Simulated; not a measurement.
# C$_{3}$H$_{6}$O$_{2}$Si: geometry relaxation (part 2 of 2)

C$_{3}$H$_{6}$O$_{2}$Si; RKS BLYP-D4/def2-SVP. It belongs to a series of runs on one base structure; here: end point B relaxed.

Geometry of the input (Å):
```
C  2.7739  0.2271  0.9436
O  1.4130  0.7095  1.2676
C  0.4907  0.2204  0.3983
C  -0.2178  -0.2098  -0.3579
O  -1.1730  -0.7261  -1.2329
Si -2.7643  -0.2852  -0.9676
H  0.0688  0.9272  1.1128
H  2.8356  -0.8030  0.9800
H  3.4299  0.7147  1.6985
H  -2.9276  1.1741  -1.0310
H  -3.2286  -0.7718  0.3886
H  -3.5924  -0.9281  -1.9901
```

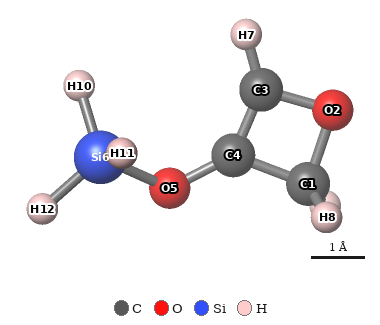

Figure 1. The geometry at step 21 of the log (ball-and-stick view, seen at a tilt; atoms are numbered from 1 in the order of the input).

**Trajectory as extended XYZ, continued**
```
12
Properties=species:S:1:pos:R:3:forces:R:3 step=10 energy=-15166.65886
C     2.3580    0.0004    1.0278    0.4530  -0.0617  -0.3766
O     1.4549    0.9235    1.2270   -0.3638   0.1169   0.1877
C     0.2184    0.6012    0.6617    0.1192   0.4576   0.1339
C     0.3160   -0.0325   -0.5673   -0.3540  -0.3275   0.1190
O    -0.8066   -0.4959   -1.1745    0.3972   0.0646   0.0378
Si   -2.4722   -0.3556   -0.8039   -0.0363   0.1429  -0.1316
H    -0.6054    1.1777    1.1303    0.0970  -0.1571  -0.1219
H     2.0523   -1.0396    0.8460    0.0894   0.0315   0.1242
H     3.4127    0.3460    1.1006   -0.3692  -0.2048  -0.0072
H    -2.7995    1.1051   -0.8847   -0.1134   0.0096   0.0706
H    -2.8673   -0.8852    0.5522    0.1432  -0.0124  -0.0966
H    -3.1532   -1.0961   -1.9052   -0.0623  -0.0596   0.0607
12
Properties=species:S:1:pos:R:3:forces:R:3 step=11 energy=-15166.72784
C     2.3053   -0.0391    0.9718   -0.9586  -0.5673  -0.1662
O     1.4411    0.9421    1.2417    0.1872  -0.2092   0.1373
C     0.2166    0.6800    0.6512    0.1751   0.0902  -0.3806
C     0.3383    0.0390   -0.5813   -0.0572   0.0690   0.6341
O    -0.7458   -0.4117   -1.2348   -0.2755   0.0042  -0.1361
Si   -2.4274   -0.3471   -0.8126    0.1764  -0.1339   0.1606
H    -0.6267    1.2586    1.0700    0.1034  -0.0367   0.0308
H     1.9399   -1.1017    0.9692    0.3994   0.7935   0.0788
H     3.3639    0.2416    1.0559    0.0474  -0.0627  -0.0951
H    -2.8747    1.0930   -0.8042    0.0366  -0.1547  -0.0256
H    -2.6926   -0.9651    0.5475    0.1438   0.1355  -0.2057
H    -3.1299   -1.1406   -1.8646    0.0220   0.0722  -0.0324
12
Properties=species:S:1:pos:R:3:forces:R:3 step=12 energy=-15166.84316
C     2.2105   -0.0867    0.9168   -1.2487  -0.9484  -0.2300
O     1.4230    0.9455    1.2817    0.2831   0.0590   0.2575
C     0.2060    0.7721    0.6621    0.1612  -0.0619  -0.5320
C     0.3521    0.1069   -0.5518    0.0400   0.2054   0.8541
O    -0.7004   -0.3391   -1.2535   -0.1248  -0.1500  -0.2490
Si   -2.3717   -0.3818   -0.8030    0.1750   0.1048   0.2195
H    -0.6335    1.3698    1.0510    0.0438   0.0122   0.1170
H     1.8097   -1.1380    1.0645    0.5331   0.9908  -0.0610
H     3.2894    0.1299    0.9207    0.0027  -0.0664  -0.1027
H    -2.9018    1.0370   -0.7709    0.0784  -0.2434   0.0364
H    -2.5094   -1.0191    0.5747    0.0187   0.1386  -0.3791
H    -3.0656   -1.1474   -1.8824    0.0376  -0.0406   0.0692
12
Properties=species:S:1:pos:R:3:forces:R:3 step=13 energy=-15167.09969
C     2.1036   -0.1219    0.8368   -1.2538  -0.9423  -0.5041
O     1.4106    0.9462    1.3288    0.3391   0.3126   0.6303
C     0.2025    0.8561    0.6802    0.0236   0.5302   0.2900
C     0.3759    0.1577   -0.4730    0.1709  -0.2894   0.0861
O    -0.6350   -0.3012   -1.2374    0.0847  -0.2532  -0.3206
Si   -2.3055   -0.3928   -0.8101    0.1089   0.0283   0.3412
H    -0.6368    1.4559    1.0622    0.0169   0.0098   0.1216
H     1.7084   -1.1471    1.1084    0.5071   0.7829  -0.0790
H     3.2006    0.0356    0.7750   -0.2508  -0.0975  -0.2223
H    -2.8967    1.0014   -0.7439    0.1297  -0.2410  -0.0296
H    -2.4246   -1.0532    0.5550    0.0246   0.1424  -0.3103
H    -2.9947   -1.1877   -1.8721    0.0992   0.0174  -0.0033
12
Properties=species:S:1:pos:R:3:forces:R:3 step=14 energy=-15167.44797
C     1.9887   -0.1421    0.7545   -0.9741  -0.9685  -0.5029
O     1.4078    0.9498    1.3961    0.1111   0.0245   0.1912
C     0.2081    0.9420    0.7244   -0.0601  -0.6059  -1.6189
C     0.4071    0.1691   -0.4351    0.1873   1.3469   2.5479
O    -0.5739   -0.3102   -1.2353    0.2815  -0.3837  -0.1643
Si   -2.2463   -0.4078   -0.8097    0.0917   0.0114   0.2464
H    -0.6400    1.5256    1.1058    0.0130   0.1116   0.1238
H     1.6488   -1.1452    1.1433    0.3638   0.6081  -0.1192
H     3.0928   -0.0283    0.6308   -0.4089  -0.0793  -0.4100
H    -2.8686    0.9702   -0.7398    0.1862  -0.1775  -0.0380
H    -2.3797   -1.0715    0.5451    0.0782   0.1059  -0.2159
H    -2.9367   -1.2027   -1.8702    0.1302   0.0064  -0.0400
12
Properties=species:S:1:pos:R:3:forces:R:3 step=15 energy=-15167.98229
C     1.8699   -0.1765    0.6560   -1.4394  -0.3104  -0.4290
O     1.3878    0.9357    1.4336    0.2827   0.1928   0.8042
C     0.2028    1.0000    0.7202   -0.5024   2.5684   2.8063
C     0.4305    0.2275   -0.2968    0.8198  -2.8601  -2.1358
O    -0.4906   -0.3082   -1.1750    0.3509  -0.1839  -0.0414
Si   -2.1803   -0.4180   -0.8074    0.3379   0.0954   0.1662
H    -0.6545    1.5697    1.1061    0.0896   0.1202   0.0036
H     1.6129   -1.1509    1.1706    0.2727   0.5227  -0.4049
H     2.9780   -0.0817    0.4789   -0.6961  -0.0641  -0.5902
H    -2.8345    0.9422   -0.7381    0.1940  -0.0968  -0.0432
H    -2.3400   -1.0827    0.5338    0.0481   0.0249  -0.0684
H    -2.8737   -1.2080   -1.8719    0.2424  -0.0091  -0.0673
12
Properties=species:S:1:pos:R:3:forces:R:3 step=16 energy=-15168.56877
C     1.7503   -0.1864    0.5864    0.0839  -0.4356   0.6309
O     1.3758    0.9277    1.5090    0.2038  -0.2801  -0.1369
C     0.2043    1.0756    0.7673   -0.0325   0.0181   0.0136
C     0.4571    0.1860   -0.2273   -0.7336   0.1887   0.2419
O    -0.4245   -0.3629   -1.1469    0.3203  -0.1613   0.1144
Si   -2.1237   -0.4238   -0.8031    0.3192  -0.0213   0.0159
H    -0.6581    1.6376    1.1354    0.0055   0.3330   0.0593
H     1.5979   -1.1484    1.1505    0.0900   0.3388  -0.3320
H     2.8501   -0.0989    0.3349   -0.8427   0.0485  -0.5418
H    -2.7858    0.9297   -0.7441    0.2573  -0.0056  -0.0419
H    -2.3187   -1.0854    0.5280    0.0557  -0.0153   0.0215
H    -2.8165   -1.2018   -1.8802    0.2732  -0.0080  -0.0449
12
Properties=species:S:1:pos:R:3:forces:R:3 step=17 energy=-15168.81799
C     1.6826   -0.2044    0.5848    0.5973  -0.2489   0.3445
O     1.3751    0.9087    1.5329    0.0840  -0.1375  -0.1001
C     0.1835    1.1016    0.8087   -0.0673   0.1346   0.1354
C     0.4096    0.1794   -0.1604   -0.7487   0.2250   0.1013
O    -0.4004   -0.3798   -1.1092    0.0452  -0.2305  -0.1428
Si   -2.0941   -0.4412   -0.7980    0.2037   0.0191  -0.0503
H    -0.6394    1.7405    1.1598    0.2005   0.1450   0.0217
H     1.5903   -1.1687    1.1391    0.0614   0.1313  -0.1686
H     2.7284   -0.1015    0.1803   -0.6112   0.0315  -0.1086
H    -2.7029    0.9372   -0.7526    0.1188  -0.0814  -0.0379
H    -2.2993   -1.1002    0.5329   -0.0148  -0.0141  -0.0094
H    -2.7252   -1.2226   -1.9085    0.1312   0.0258   0.0149
12
Properties=species:S:1:pos:R:3:forces:R:3 step=18 energy=-15168.93399
C     1.6557   -0.2178    0.5961    0.0906  -0.0723  -0.0571
O     1.4014    0.8796    1.5640   -0.0260   0.1835  -0.1344
C     0.1881    1.1362    0.8727   -0.0873   0.0147   0.0543
C     0.3419    0.1690   -0.0750   -0.2433  -0.0253  -0.0195
O    -0.4082   -0.4067   -1.0677    0.2191   0.1462   0.2221
Si   -2.0994   -0.4740   -0.8156    0.0307   0.0384  -0.0279
H    -0.5424    1.9024    1.2067    0.3585  -0.2636  -0.0793
H     1.6389   -1.1943    1.1256    0.0609   0.0235  -0.0674
H     2.6268   -0.0763    0.0532   -0.3874   0.0131   0.1428
H    -2.6756    0.9132   -0.7983   -0.0036  -0.0353  -0.0068
H    -2.3502   -1.1338    0.5075   -0.0526  -0.0147  -0.0367
H    -2.6689   -1.2484   -1.9594    0.0405  -0.0081   0.0101
12
Properties=species:S:1:pos:R:3:forces:R:3 step=19 energy=-15168.95998
C     1.6360   -0.2243    0.6006    0.4496   0.0954  -0.1661
O     1.4515    0.9096    1.5458   -0.1476  -0.1487   0.0012
C     0.1989    1.1381    0.9204    0.0003   0.2603  -0.0932
C     0.3089    0.1548   -0.0160   -0.0590   0.0217   0.2598
O    -0.4081   -0.4121   -1.0202   -0.1791   0.0022   0.0233
Si   -2.1055   -0.4815   -0.8318   -0.0709  -0.0800  -0.0502
H    -0.4699    1.9527    1.2507    0.1359  -0.2023  -0.0675
H     1.6783   -1.1932    1.1425    0.0078   0.0669  -0.0302
H     2.5483   -0.0727   -0.0255   -0.1560  -0.0612   0.1673
H    -2.6875    0.9006   -0.8331   -0.0022   0.0027  -0.0077
H    -2.4209   -1.1572    0.4704   -0.0084   0.0192  -0.0279
H    -2.6220   -1.2657   -1.9938    0.0297   0.0237  -0.0087
12
Properties=species:S:1:pos:R:3:forces:R:3 step=20 energy=-15168.97229
C     1.6488   -0.2183    0.5975    0.1475  -0.1298   0.1611
O     1.4617    0.8999    1.5632    0.0697   0.0122  -0.1891
C     0.2191    1.1492    0.9308   -0.0265  -0.0357   0.0233
C     0.2934    0.1339    0.0274    0.0717   0.1181   0.0170
O    -0.4271   -0.4354   -0.9729   -0.2014   0.0406   0.0148
Si   -2.1312   -0.4897   -0.8373    0.0413  -0.0752  -0.0616
H    -0.4227    1.9786    1.2514   -0.0552  -0.0318   0.0051
H     1.7315   -1.1888    1.1319    0.0279   0.0449  -0.0316
H     2.5347   -0.0440   -0.0508   -0.0622   0.0031   0.0720
H    -2.7032    0.8960   -0.8597   -0.0080   0.0098  -0.0010
H    -2.4949   -1.1654    0.4526   -0.0173   0.0207  -0.0349
H    -2.6020   -1.2670   -2.0241    0.0125   0.0230   0.0248
12
Properties=species:S:1:pos:R:3:forces:R:3 step=21 energy=-15168.98011
C     1.6683   -0.2156    0.5999   -0.1437   0.0230  -0.0080
O     1.4887    0.9192    1.5425    0.0295  -0.0153  -0.0378
C     0.2280    1.1462    0.9400    0.0463  -0.1070  -0.0401
C     0.2931    0.1282    0.0396    0.1413  -0.0343   0.0280
O    -0.4444   -0.4435   -0.9508   -0.1071   0.0475   0.1260
Si   -2.1510   -0.4926   -0.8429    0.1094  -0.0130  -0.0670
H    -0.4223    1.9601    1.2753   -0.0736   0.0468   0.0151
H     1.7653   -1.1765    1.1463   -0.0109   0.0249  -0.0008
H     2.5423   -0.0466   -0.0589    0.0293   0.0104  -0.0261
H    -2.7165    0.8961   -0.8817   -0.0094   0.0049   0.0034
H    -2.5474   -1.1590    0.4419   -0.0110   0.0044  -0.0318
H    -2.5961   -1.2668   -2.0413   -0.0001   0.0076   0.0390
12
Properties=species:S:1:pos:R:3:forces:R:3 step=22 energy=-15168.98636
C     1.6931   -0.1938    0.5742    0.0219   0.0182   0.0190
O     1.5387    0.9445    1.5153    0.0260  -0.0046   0.0080
C     0.2347    1.1247    0.9923    0.0058  -0.1365  -0.1378
C     0.2857    0.1043    0.0896    0.0629   0.1647   0.2046
O    -0.4756   -0.5057   -0.8477   -0.0815  -0.0348  -0.1275
Si   -2.1791   -0.4914   -0.8620    0.1110   0.0238   0.0852
H    -0.4250    1.9167    1.3664   -0.0274  -0.0097  -0.0074
H     1.8315   -1.1448    1.1264    0.0226  -0.0187   0.0169
H     2.5369   -0.0192   -0.1252   -0.0482   0.0103  -0.0085
H    -2.6935    0.9119   -0.9861   -0.0104   0.0098  -0.0209
H    -2.6812   -1.0923    0.4171   -0.0463  -0.0054  -0.0106
H    -2.5580   -1.3058   -2.0505   -0.0365  -0.0171  -0.0210
12
Properties=species:S:1:pos:R:3:forces:R:3 step=23 energy=-15168.99144
C     1.7116   -0.1806    0.5692   -0.0384  -0.0171  -0.0250
O     1.5239    0.9529    1.5132    0.0570  -0.0562  -0.0401
C     0.2091    1.0784    1.0037   -0.0769   0.1331   0.1234
C     0.2812    0.0593    0.1115    0.1405  -0.1078  -0.0739
O    -0.4710   -0.5664   -0.8292    0.0343   0.0170   0.0433
Si   -2.1689   -0.4739   -0.8596   -0.1088  -0.0195  -0.0104
H    -0.4773    1.8446    1.3851   -0.0144  -0.0082  -0.0207
H     1.9134   -1.1243    1.1185   -0.0055   0.0436  -0.0207
H     2.5192    0.0335   -0.1616   -0.0170   0.0117   0.0439
H    -2.6209    0.9459   -1.0481    0.0261  -0.0127   0.0063
H    -2.7291   -1.0067    0.4275    0.0106   0.0212  -0.0148
H    -2.5829   -1.3136   -2.0204   -0.0076  -0.0050  -0.0113
12
Properties=species:S:1:pos:R:3:forces:R:3 step=24 energy=-15168.99086 accepted=F
C     1.7382   -0.1573    0.5469   -0.0299  -0.0431  -0.0242
O     1.5496    0.9713    1.4952   -0.1374  -0.0243  -0.0752
C     0.2000    1.0386    1.0492    0.0485   0.1123   0.1498
C     0.2765    0.0201    0.1561    0.1437  -0.1006  -0.0724
O    -0.4902   -0.6412   -0.7481   -0.1111   0.0393   0.0482
Si   -2.1846   -0.4694   -0.8706   -0.0469   0.0946   0.1085
H    -0.5066    1.7734    1.4607    0.0619  -0.0496  -0.0356
H     2.0031   -1.0904    1.0937   -0.0254   0.1124  -0.0871
H     2.5058    0.0871   -0.2214   -0.0966  -0.0259   0.0991
H    -2.5549    0.9684   -1.1579    0.0771  -0.1696   0.0517
H    -2.8499   -0.9051    0.4173    0.1161   0.0658  -0.1796
H    -2.5788   -1.3466   -2.0112    0.0002  -0.0113   0.0170
12
Properties=species:S:1:pos:R:3:forces:R:3 step=25 energy=-15168.98108 accepted=F
C     1.7278   -0.1693    0.5575    0.1076   0.0022   0.0915
O     1.5224    0.9456    1.5194    0.1249   0.0388   0.0687
C     0.1941    1.0474    1.0378    0.1949  -0.4595  -0.5682
C     0.3005    0.0376    0.1174   -0.7430   0.4520   0.2694
O    -0.4830   -0.5976   -0.7950    0.1694  -0.0867  -0.0383
Si   -2.1813   -0.4753   -0.8665    0.1353   0.1090   0.1040
H    -0.5035    1.8148    1.3914   -0.0085  -0.0173   0.0976
H     1.9571   -1.1135    1.0909    0.0266  -0.0121   0.0072
H     2.5262    0.0794   -0.1702    0.0102   0.0100   0.0050
H    -2.5744    0.9549   -1.0950   -0.0268  -0.0044  -0.0268
H    -2.7723   -0.9406    0.4320   -0.0154  -0.0213  -0.0173
H    -2.6054   -1.3344   -2.0098    0.0249  -0.0105   0.0072
12
Properties=species:S:1:pos:R:3:forces:R:3 step=26 energy=-15168.99372
C     1.7168   -0.1753    0.5624    0.0153   0.0079   0.0018
O     1.5288    0.9536    1.5093   -0.0085  -0.0018  -0.0043
C     0.2048    1.0677    1.0150   -0.0016   0.0072   0.0200
C     0.2830    0.0499    0.1181   -0.0043  -0.0050  -0.0099
O    -0.4768   -0.5856   -0.8095    0.0188  -0.0085   0.0081
Si   -2.1750   -0.4732   -0.8626   -0.0038  -0.0005   0.0062
H    -0.4886    1.8259    1.3993    0.0008  -0.0042  -0.0006
H     1.9335   -1.1162    1.1083   -0.0020   0.0035  -0.0091
H     2.5192    0.0521   -0.1686   -0.0077  -0.0052  -0.0027
H    -2.5962    0.9525   -1.0714    0.0023  -0.0084  -0.0059
H    -2.7539   -0.9781    0.4261   -0.0066   0.0090  -0.0040
H    -2.5873   -1.3244   -2.0164   -0.0027   0.0060   0.0004
12
Properties=species:S:1:pos:R:3:forces:R:3 step=27 energy=-15168.99541
C     1.7311   -0.1602    0.5491    0.0021  -0.0050  -0.0120
O     1.5330    0.9615    1.5023   -0.0524   0.0043  -0.0078
C     0.1908    1.0355    1.0430    0.0581  -0.0322  -0.0196
C     0.2797    0.0210    0.1420   -0.0267   0.0388   0.0244
O    -0.4842   -0.6354   -0.7669   -0.0448  -0.0063  -0.0023
Si   -2.1783   -0.4659   -0.8684    0.0236   0.0318   0.0538
H    -0.5177    1.7738    1.4406    0.0333  -0.0232   0.0041
H     1.9899   -1.0967    1.0865   -0.0041   0.0394  -0.0213
H     2.5067    0.0918   -0.2047   -0.0357  -0.0109   0.0318
H    -2.5417    0.9689   -1.1399    0.0217  -0.0664   0.0039
H    -2.8108   -0.8987    0.4263    0.0276   0.0217  -0.0650
H    -2.5904   -1.3466   -2.0001   -0.0026   0.0080   0.0100
12
Properties=species:S:1:pos:R:3:forces:R:3 step=28 energy=-15168.99630
C     1.7349   -0.1540    0.5435    0.0100  -0.0184  -0.0004
O     1.5317    0.9612    1.5028   -0.0470   0.0152  -0.0136
C     0.1859    1.0222    1.0533    0.0472  -0.0304   0.0016
C     0.2781    0.0105    0.1500   -0.0369   0.0188  -0.0044
O    -0.4865   -0.6527   -0.7543   -0.0409  -0.0017   0.0200
Si   -2.1779   -0.4634   -0.8690    0.0275   0.0415   0.0099
H    -0.5274    1.7498    1.4606    0.0214  -0.0094   0.0048
H     2.0122   -1.0881    1.0756   -0.0089   0.0323  -0.0240
H     2.4993    0.1113   -0.2162   -0.0238  -0.0105   0.0204
H    -2.5148    0.9704   -1.1742    0.0124  -0.0540   0.0186
H    -2.8285   -0.8626    0.4264    0.0310   0.0180  -0.0486
H    -2.5988   -1.3558   -1.9885    0.0079  -0.0015   0.0158
12
Properties=species:S:1:pos:R:3:forces:R:3 step=29 energy=-15168.99722
C     1.7395   -0.1425    0.5318    0.0119   0.0068  -0.0318
O     1.5296    0.9655    1.4976   -0.0441  -0.0151   0.0151
C     0.1740    0.9932    1.0777    0.0259   0.0280   0.0253
C     0.2717   -0.0094    0.1662    0.0002  -0.0522  -0.0336
O    -0.4913   -0.6855   -0.7306   -0.0499   0.0225   0.0435
Si   -2.1754   -0.4542   -0.8785    0.0318   0.0148   0.0304
H    -0.5473    1.6994    1.5074    0.0110  -0.0017  -0.0068
H     2.0516   -1.0707    1.0548   -0.0228   0.0312  -0.0227
H     2.4808    0.1438   -0.2426   -0.0081  -0.0123   0.0121
H    -2.4653    0.9780   -1.2344    0.0082  -0.0602  -0.0062
H    -2.8533   -0.7819    0.4226    0.0261   0.0064  -0.0391
H    -2.6064   -1.3867   -1.9620    0.0097   0.0319   0.0139
12
Properties=species:S:1:pos:R:3:forces:R:3 step=30 energy=-15168.99772
C     1.7422   -0.1345    0.5228   -0.0147  -0.0322   0.0257
O     1.5271    0.9602    1.5029   -0.0088   0.0286  -0.0248
C     0.1683    0.9781    1.0936    0.0209  -0.0308   0.0211
C     0.2677   -0.0230    0.1795    0.0034   0.0091  -0.0388
O    -0.4968   -0.7078   -0.7086   -0.0640   0.0402   0.0230
Si   -2.1753   -0.4496   -0.8796    0.0561  -0.0076  -0.0008
H    -0.5551    1.6773    1.5308    0.0061  -0.0077  -0.0004
H     2.0744   -1.0625    1.0325   -0.0052   0.0173  -0.0119
H     2.4690    0.1696   -0.2581   -0.0162  -0.0026   0.0086
H    -2.4363    0.9757   -1.2802    0.0063  -0.0461   0.0151
H    -2.8692   -0.7359    0.4224    0.0159   0.0115  -0.0406
H    -2.6079   -1.3986   -1.9482    0.0001   0.0203   0.0237
12
Properties=species:S:1:pos:R:3:forces:R:3 step=31 energy=-15168.99804
C     1.7426   -0.1331    0.5214    0.0015   0.0097  -0.0115
O     1.5293    0.9645    1.4988   -0.0141  -0.0056   0.0094
C     0.1677    0.9740    1.0993    0.0261  -0.0155  -0.0181
C     0.2680   -0.0230    0.1805   -0.0077   0.0062   0.0099
O    -0.4972   -0.7095   -0.7050   -0.0739   0.0208   0.0125
Si   -2.1747   -0.4494   -0.8798    0.0560   0.0007  -0.0185
H    -0.5568    1.6690    1.5413    0.0044  -0.0031  -0.0006
H     2.0764   -1.0597    1.0316   -0.0057   0.0091  -0.0021
H     2.4670    0.1700   -0.2618   -0.0052  -0.0041   0.0044
H    -2.4325    0.9720   -1.2917    0.0061  -0.0230   0.0211
H    -2.8723   -0.7268    0.4208    0.0111   0.0071  -0.0231
H    -2.6093   -1.3991   -1.9454    0.0014  -0.0023   0.0167
12
Properties=species:S:1:pos:R:3:forces:R:3 step=32 energy=-15168.99840
C     1.7422   -0.1318    0.5193   -0.0004  -0.0034  -0.0027
O     1.5313    0.9640    1.4992    0.0011  -0.0003  -0.0003
C     0.1695    0.9736    1.1032   -0.0043   0.0002  -0.0008
C     0.2665   -0.0227    0.1839    0.0035  -0.0033  -0.0014
O    -0.5006   -0.7104   -0.6985   -0.0117   0.0092   0.0063
Si   -2.1740   -0.4495   -0.8824    0.0072  -0.0017  -0.0006
H    -0.5542    1.6674    1.5482    0.0017  -0.0005   0.0012
H     2.0776   -1.0587    1.0274    0.0013   0.0030  -0.0005
H     2.4633    0.1723   -0.2663    0.0010   0.0002   0.0019
H    -2.4289    0.9703   -1.2955    0.0019   0.0006  -0.0007
H    -2.8784   -0.7206    0.4143    0.0000  -0.0002   0.0007
H    -2.6062   -1.4047   -1.9429   -0.0013  -0.0037  -0.0029
```

**Key numbers**

| quantity | value |
| --- | --- |
| outcome | converged |
| total energy | −15168.9988 eV |
| mean-field energy | −15168.4358 eV |
| largest force (length of the vector) at the end | 0.016 eV/Å |
| wall time | 36 s (CPU time 70 s) |
| peak memory | 0.26 GiB |

Hardware used: 2 threads of AMD EPYC 9R45 (Zen 5). The host was shared, and the program was a development build.
